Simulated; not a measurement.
# CH₃NOSi: what the fields show

Input

```
crystal:
  periodic: [false, false, false]
  atoms:
    - { symbol: "N", position_ang: [-1.07779, -1.53191, -0.41321] }
    - { symbol: C, position_ang: [-0.29678, -0.63637, -0.05794] }
    - { symbol: O, position_ang: [-0.24238, 0.66645, -0.35787] }
    - { symbol: Si, position_ang: [1.0711, 0.32138, 0.72396] }
    - { symbol: H, position_ang: [-1.82191, -1.25961, -1.04523] }
    - { symbol: H, position_ang: [2.31862, 0.4551, 0.00529] }
    - { symbol: H, position_ang: [0.82159, 0.9768, 1.98818] }
basis:
  gaussian: { orbitals: cc-pVDZ }
hamiltonian:
  xc: b3lyp
relax:
  f_tol: 0.015
  max_steps: 40
output:
  orbitals: {}
```

Run with:

```sh
dft run input.yaml --threads 1 --pin off --max-ram 2048MiB --backend cpu --events-out ev --progress --plain --runs-dir out
```

The fields are those of the relaxed geometry.

All numbers below come from RKS B3LYP/cc-pVDZ.

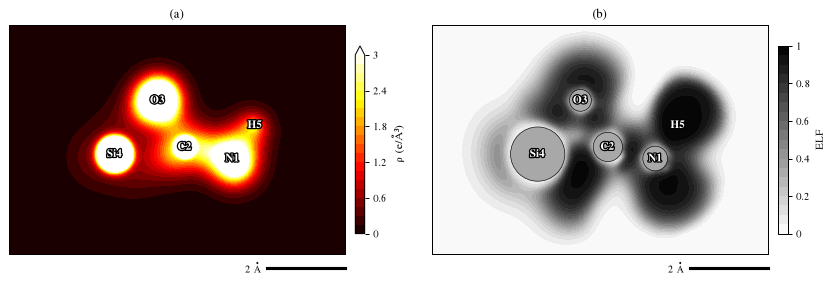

Figure 1. (a) electron density; (b) electron localisation function on the plane of atoms N1, C2 and O3. Grey discs cover the atomic cores in the ELF map.

**What do the fields say about this system?**

Atoms in the plane: N, C, O, Si and H.
C–N (1.26 Å): the density is about 2.8 e/Å³ at the midpoint; the ELF peaks at about 0.90 between the atoms: a multiple bond.
C–O (1.39 Å): ρ at the midpoint is about 2.1 e/Å³, with its minimum of 1.9 e/Å³ about 0.5 Å from C; the ELF peaks at about 0.85 between the atoms: a polar covalent bond.
Si–O (1.77 Å): ρ at the midpoint is about 0.83 e/Å³; the ELF peaks at about 0.80 between the atoms (a polar covalent bond).
C–Si (1.82 Å): ρ at the midpoint is about 0.87 e/Å³; the ELF peaks at about 0.85 between the atoms; localised, covalent bonding.
N–H (1.03 Å): ρ is about 2.7 e/Å³ halfway; the ELF climbs to about 1 towards the hydrogen, as it does in any bond to H: a covalent bond by its length.
The ELF also peaks beside N1 and O3, away from the bonds: lone-pair regions.

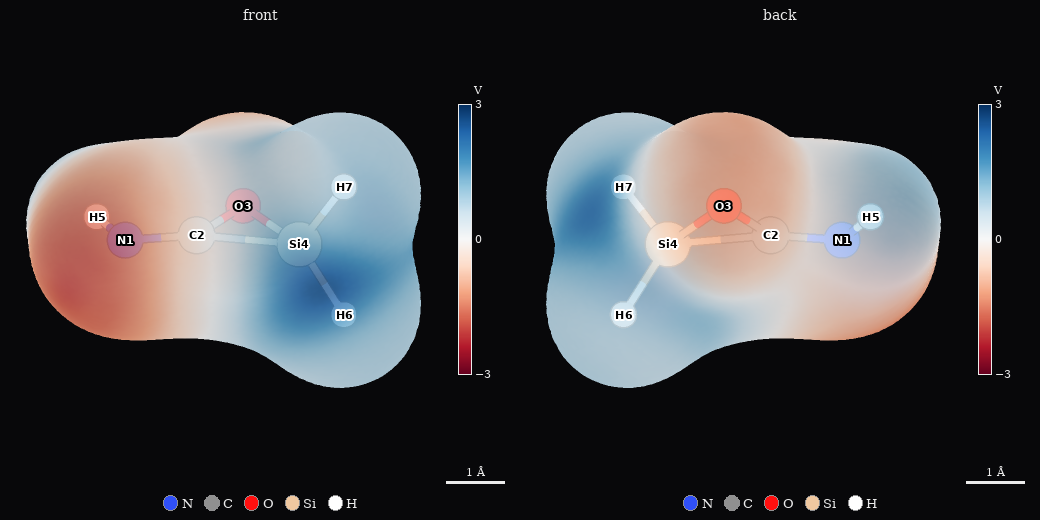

Figure 2. The molecular electrostatic potential painted on the density surface at 0.002 e/bohr³, seen from the front and from behind; red is negative and blue positive.

**Where is the surface potential most negative and most positive?**

The most negative region (about −1.9 V, or −44 kcal/mol for a unit charge) lies over N1, the most positive (about +2.5 V, or +58 kcal/mol for a unit charge) over Si4. N1 is a likely acceptor of a hydrogen bond.

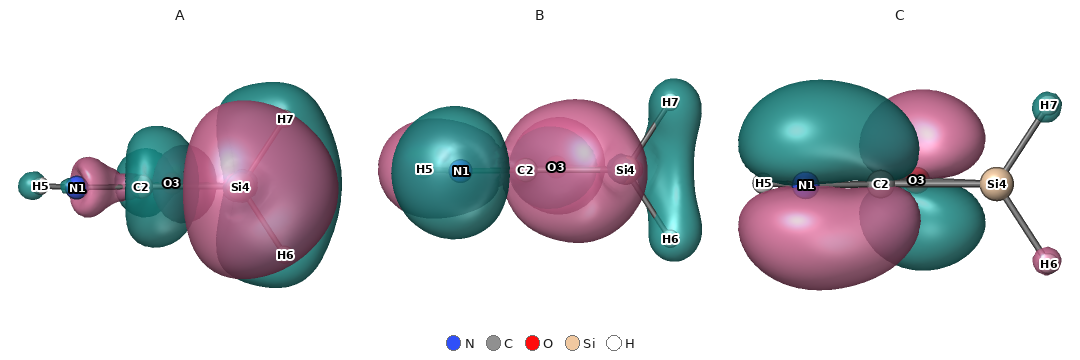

Figure 3. Three frontier orbitals at ±0.08 Å⁻³ᐟ² (teal and pink are the two phases), in no order.

**Which picture is the HOMO−1, the HOMO and the LUMO?**

C is the HOMO−1 (−7.62 eV). Its weight (Hirshfeld) is mainly on N1 (about 40 %), O3 (about 35 %) and C2 (about 15 %); largely a combination of lone pairs on N1 and O3. B is the HOMO (−7.13 eV). By Hirshfeld shares it lies mainly on N1 (about 40 %), O3 (about 20 %), C2 (about 15 %), Si4 (about 15 %) and H5 (about 5 %). A is the LUMO (−1.32 eV). By Hirshfeld shares it lies mainly on Si4 (about 65 %), O3 (about 10 %), C2 (about 10 %), H6 (about 5 %) and H7 (about 5 %).

**What is the HOMO–LUMO gap?**

5.81 eV between the orbital energies.

Run time: the B3LYP/cc-pVDZ relaxation behind this (7 atoms in its input) needed 18 s of wall time on one thread of Arm Neoverse V2, with a peak memory of 0.13 GiB. The host was shared with other jobs. The program was a development build.
